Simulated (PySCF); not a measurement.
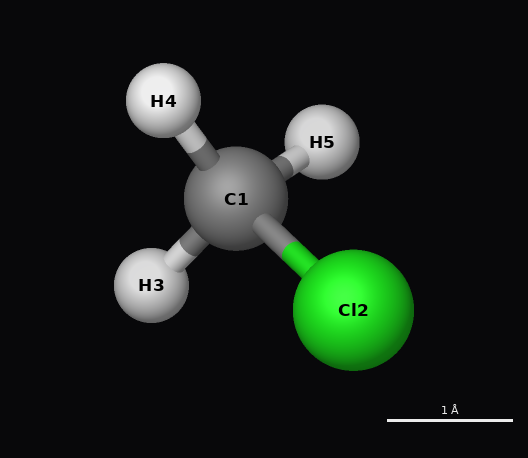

The geometry was computed by an optimisation with PBE0-D3(BJ)/def2-SVP. No frequency run is at hand to confirm it as a minimum.

Give these bond angles: Cl2–C1–H3, H3–C1–H4.

| angle | degrees |
| --- | --- |
| Cl2–C1–H3 | 109.1 |
| H3–C1–H4 | 109.9 |

The PBE0-D3(BJ)/def2-SVP geometry optimisation behind this (5 atoms in its input) needed 2.1 s (wall time) on one thread (processor not recorded).
